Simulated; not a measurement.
A series of calculations on CH$_{6}$BCl

Part 1: Relaxation

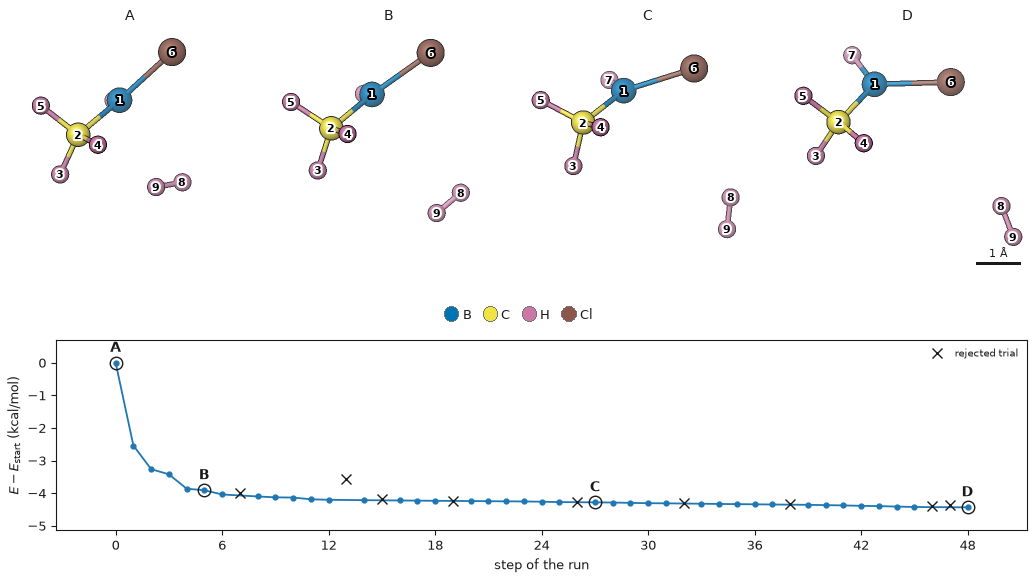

Frames of a relaxation of CH$_{6}$BCl, marked on the history of the run. The picture is a ball-and-stick view, seen at a tilt.

The run was meant to prepare an end point of a later path (reaction) calculation, from a guessed geometry; whether the relaxed structure still is that end point isn't judged here.

The calculation used RKS PBE0/def2-SVP.

Input
```yaml
crystal:
  periodic: [false, false, false]
  atoms:
    - { symbol: B, position_ang: [0.049991, 0.14188, 0.285468] }
    - { symbol: C, position_ang: [0.069414, 0.208446, 1.865285] }
    - { symbol: H, position_ang: [-0.866588, -0.147072, 2.320743] }
    - { symbol: H, position_ang: [0.931739, -0.296289, 2.323635] }
    - { symbol: H, position_ang: [0.156627, 1.281833, 2.124006] }
    - { symbol: Cl, position_ang: [1.558003, 0.078951, -0.620428] }
    - { symbol: H, position_ang: [-0.957532, 0.261558, -0.365476] }
    - { symbol: H, position_ang: [-0.349013, -2.217217, 0.323845] }
    - { symbol: H, position_ang: [-0.36264, -1.88409, 0.960822] }
basis:
  gaussian: { orbitals: def2-SVP }
hamiltonian:
  xc: pbe0
relax:
  f_tol: 0.03
  max_steps: 50
```

Launched with:
```bash
dft run input.yaml --threads 1 --pin off --max-ram 2048MiB --backend cpu --events-out ev --progress --plain --runs-dir out
```

Q: What happens along the run?

A: After 39 accepted moves (48 points after the start) the energy has fallen by 4.43 kcal/mol. The largest force component goes from 1.6 to 0.0082 eV/Å. The line search rejected the trial steps at points 7, 13, 15, 19, 26, 32, 38, 46 and more of the run, counted from 0. The forces were under the threshold at step 14 (counted from 0), but the run went on from there. The atom that moves furthest after the best rigid fit is H9 (2.17 Å). By element the largest moves are H 2.17 Å, Cl 0.90 Å, B 0.62 Å, C 0.48 Å. Among the contacts that change: H8–H9 0.719 → 0.761 Å, B1–C2 1.581 → 1.553 Å, C2–H3 1.100 → 1.106 Å, C2–H5 1.108 → 1.103 Å. Bond angles that change, for instance: B1–C2–H3 112.9° → 107.9°, B1–C2–H5 106.0° → 109.9°, H4–C2–H5 106.6° → 109.7°. Among other motions, groups turn about B1–C2 by about 35°. The run took 68 s on 1 thread of Intel(R) Xeon(R) 6975P-C (Granite Rapids) (shared host), peak memory 0.18 GiB. From step 0 to 5: H9 moves most (0.84 Å), energy −3.91 kcal/mol. From step 5 to 27: H9 moves most (0.83 Å), energy −0.37 kcal/mol. From step 27 to 48: H7 moves most (0.77 Å), energy −0.15 kcal/mol.

Part 2: Relaxation

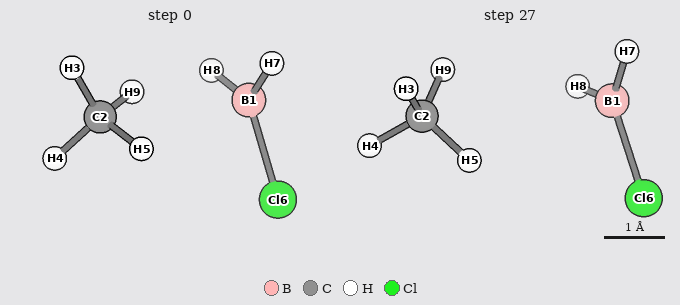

The structure of CH$_{6}$BCl before (left) and after (right) a relaxation, at one scale.

A ball-and-stick model, seen at a tilt.

The run was meant to prepare an end point of a later path (reaction) calculation, from a guessed geometry; whether the relaxed structure still is that end point isn't judged here.

Computed with RKS PBE0/def2-SVP.

The input:
```yaml
crystal:
  periodic: [false, false, false]
  atoms:
    - { symbol: B, position_ang: [-0.026555, -0.440137, -0.501444] }
    - { symbol: C, position_ang: [-0.040147, -0.192906, 2.29067] }
    - { symbol: H, position_ang: [-0.972672, -0.184202, 2.869962] }
    - { symbol: H, position_ang: [0.78938, -0.556493, 2.911231] }
    - { symbol: H, position_ang: [0.183262, 0.820448, 1.934656] }
    - { symbol: Cl, position_ang: [1.563273, 0.171184, -0.892081] }
    - { symbol: H, position_ang: [-0.961782, 0.31376, -0.551888] }
    - { symbol: H, position_ang: [-0.142043, -1.609409, -0.284807] }
    - { symbol: H, position_ang: [-0.162717, -0.894245, 1.441599] }
basis:
  gaussian: { orbitals: def2-SVP }
hamiltonian:
  xc: pbe0
relax:
  f_tol: 0.03
  max_steps: 50
output:
  orbitals: {}
```

Run as
```bash
dft run input.yaml --threads 1 --pin off --max-ram 2048MiB --backend cpu --events-out ev --progress --plain --runs-dir out
```

What changed between the two?

The largest move after the best rigid fit is that of H9, 0.68 Å. Largest moves by element: H 0.68 Å, Cl 0.50 Å, B 0.44 Å, C 0.33 Å. Near-neighbour distances that change, for instance: C2–H9 1.108 → 1.099 Å, B1–H8 1.195 → 1.203 Å, B1–Cl6 1.748 → 1.742 Å. After 20 accepted moves (27 points after the start) the energy has fallen by 2.53 kcal/mol. The largest force component goes from 0.32 to 0.026 eV/Å. The line search rejected the trial steps at points 2, 10, 11, 17, 19, 25, 26 of the run, counted from 0. The forces were under the threshold at step 9 (counted from 0), but the run went on from there. The run took 47 s on 1 thread of Intel(R) Xeon(R) 6975P-C (Granite Rapids) (shared host), peak memory 0.17 GiB.

Part 3: Path

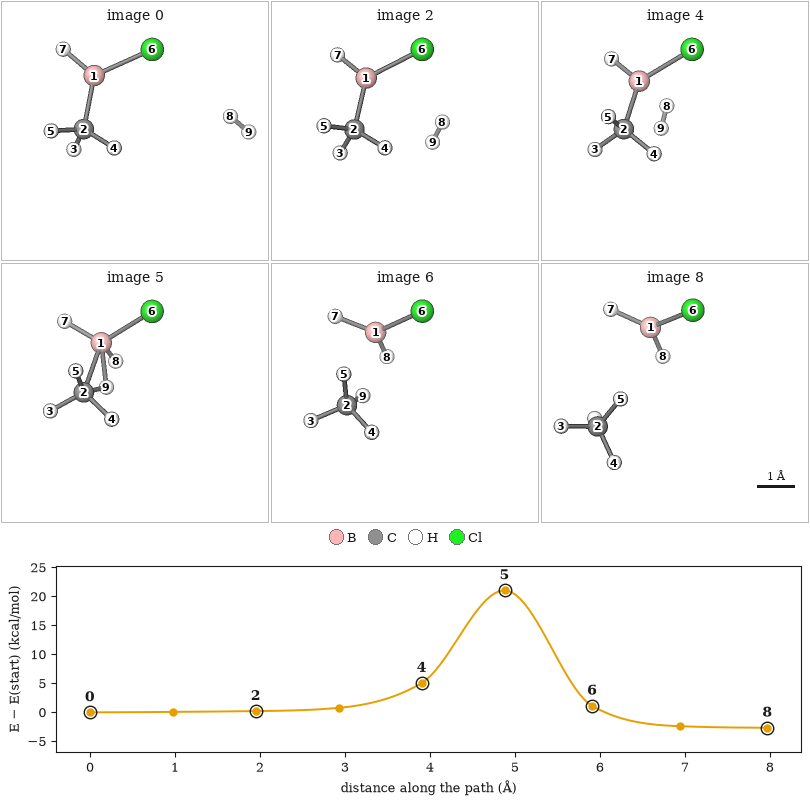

NEB run on CH₆BCl, made up at the start of CH₄BCl and H2. Images are numbered from 0 (start) to 8 (end). Style: ball-and-stick. Shown at a tilt.

The calculation used RKS PBE0/def2-SVP. Run with 7 movable images; climbing image; force threshold 0.05 eV/Å; iteration limit 60; starting path through a guess of the saddle point.

> Read off the barrier and say what moves.

Breaking: B1–C2 (1.55 → 1.75 at the top → 3.56 Å), H8–H9 (0.76 → 1.11 at the top → 2.97 Å). Forming: B1–H8 (4.05 → 1.29 at the top → 1.20 Å), C2–H9 (4.90 → 1.44 at the top → 1.10 Å). Forward barrier 21.0 kcal/mol, backward barrier 23.7 kcal/mol, with image 5 at the top; the reaction energy is −2.7 kcal/mol. The band converged in 15 iterations. The largest component of the band force went from 8.9 to 0.043 eV/Å. The climbing image converged on the top of the path. Its vibrational analysis gives one imaginary mode (1066i cm⁻¹), as a transition state must have.

Limits of the set-up: the start holds two separate molecules, 3.1 Å apart at their closest, whose relative position is a soft coordinate and is computed without a dispersion correction.
